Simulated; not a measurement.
**What a change does: single-point calculation on C₂H₈FGaS**

System: C₂H₈FGaS, SMILES [CH3][Ga-]([CH3])([F])[SH2+].
Method of run 1: RKS PBE0-D4/def2-TZVPP.

The geometry comes from this level: PBE0-D4/def2-TZVP. Text and figures count atoms from 1; the logs count them from 0 in places.

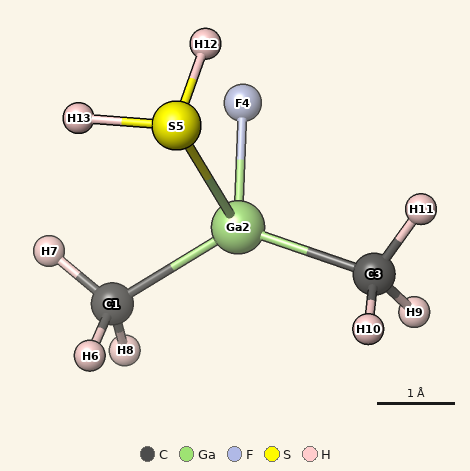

Figure 1. The structure (ball-and-stick view, seen at a tilt; atoms are numbered from 1 in the order of the input). Sticks mark near contacts. Bond lengths as drawn: C–Ga 1.96 Å, C–H 1.09 Å, F–Ga 1.80 Å, Ga–S 2.69 Å and H–S 1.34 to 1.35 Å.

### Input, run 1
```yaml
crystal:
  periodic: [false, false, false]
  atoms:
    - {symbol: C, position_ang: [-1.393292, -1.194456, 0.562163]}
    - {symbol: Ga, position_ang: [-0.094839, -0.103409, -0.430109]}
    - {symbol: C, position_ang: [1.762766, -0.456431, -0.958212]}
    - {symbol: F, position_ang: [-0.887654, 1.120574, -1.489730]}
    - {symbol: S, position_ang: [0.284108, 1.922114, 1.292459]}
    - {symbol: H, position_ang: [-0.986547, -1.532491, 1.517859]}
    - {symbol: H, position_ang: [-2.308520, -0.628872, 0.746462]}
    - {symbol: H, position_ang: [-1.660406, -2.082318, -0.016452]}
    - {symbol: H, position_ang: [1.790664, -1.212350, -1.747124]}
    - {symbol: H, position_ang: [2.355255, -0.826524, -0.118962]}
    - {symbol: H, position_ang: [2.230512, 0.449537, -1.347400]}
    - {symbol: H, position_ang: [-0.103925, 2.649366, 0.228329]}
    - {symbol: H, position_ang: [-0.967823, 1.860460, 1.775419]}
basis:
  gaussian: {orbitals: def2-TZVPP}
hamiltonian: {xc: pbe0, dispersion: d4}
output: {orbitals: {seedname: orbitals}}
```

Command:
```bash
dft run in.yaml --threads 8 --pin off --events-out ev --progress --plain --max-ram 18278MiB
```

Hardware: 8 threads of Arm Neoverse V1, 23 GiB of memory available, shared host.

### Output (run 1)
```
Functional definition: PBE0
  parameter a = 0.25
  parameter kappa = 0.804
  parameter beta = 0.06672455060314922
  exchange = (1 - a)*pbe_x(kappa = kappa, mu = beta*pi^2/3) + a*exact_x
  correlation = pbe_c(beta = beta)
1716 factors; their error is unknown
mean field evaluation 1: about -68110.0776 eV, gradient 8.1e1 eV
mean field evaluation 2: about -68102.4003 eV, gradient 1.0e2 eV
mean field evaluation 4: about -68122.9607 eV, gradient 4.7e0 eV
mean field evaluation 8: about -68123.0028 eV, gradient 8.7e-2 eV
mean field evaluation 16: about -68123.2006 eV, gradient 4.3e-5 eV
mean field -68123.20059642 eV, -2503.4814463545 hartree, gradient 4.3e-5 eV, S^2 0.000000; 0 other end points of the search recorded, 0 dependent functions left out
reference -68123.20063159 eV, -2503.4814476471 hartree; 38, 38 occupied and 257, 257 virtual orbitals, 1716 factors
Total energy: -68123.44443799 eV, -2503.4904073670 hartree
```

The input of run 2 differs as follows (lines with − go, lines with + come):
```diff
-  gaussian: {orbitals: def2-TZVPP}
+  gaussian: {orbitals: "def2-QZVPP.json"}
```

What does this change do to the results?

The total energy of run 2 is 41.5 kcal/mol lower, which measures the change of settings and not a stability. The LUMO goes from −0.28 to −0.39 eV. The basis functions go from 295 to 570. On the same kind of shared host run 2 took about 3 times as long.

### Output (run 2)
```
Functional definition: PBE0
  parameter a = 0.25
  parameter kappa = 0.804
  parameter beta = 0.06672455060314922
  exchange = (1 - a)*pbe_x(kappa = kappa, mu = beta*pi^2/3) + a*exact_x
  correlation = pbe_c(beta = beta)
1997 factors; their error is unknown
mean field evaluation 1: about -68110.6727 eV, gradient 8.5e1 eV
mean field evaluation 2: about -68102.1007 eV, gradient 1.1e2 eV
mean field evaluation 4: about -68124.7863 eV, gradient 5.4e0 eV
mean field evaluation 8: about -68124.8393 eV, gradient 1.3e-1 eV
mean field evaluation 16: about -68125.0014 eV, gradient 6.1e-5 eV
mean field -68125.00140922 eV, -2503.5476250045 hartree, gradient 1.2e-5 eV, S^2 0.000000; 0 other end points of the search recorded, 0 dependent functions left out
reference -68125.00145527 eV, -2503.5476266969 hartree; 38, 38 occupied and 532, 532 virtual orbitals, 1997 factors
Total energy: -68125.24526167 eV, -2503.5565864168 hartree
```

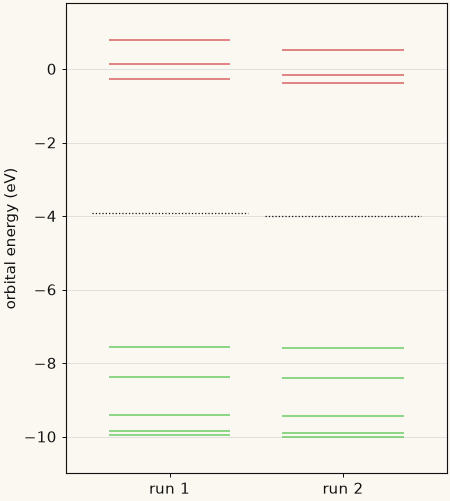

Figure 2. The five highest filled and three lowest empty orbital energies of the two runs; the dotted lines part filled from empty levels. The HOMO–LUMO gap is 7.29 eV in run 1 and 7.20 eV in run 2.

### The two runs side by side

```csv
quantity,run 1,run 2
outcome,converged,converged
total energy (hartree),−2503.490407,−2503.556586
HOMO (eV),−7.57,−7.59
LUMO (eV),−0.28,−0.39
basis functions,295,570
wall time (shared host),3.2 s,9.5 s
```
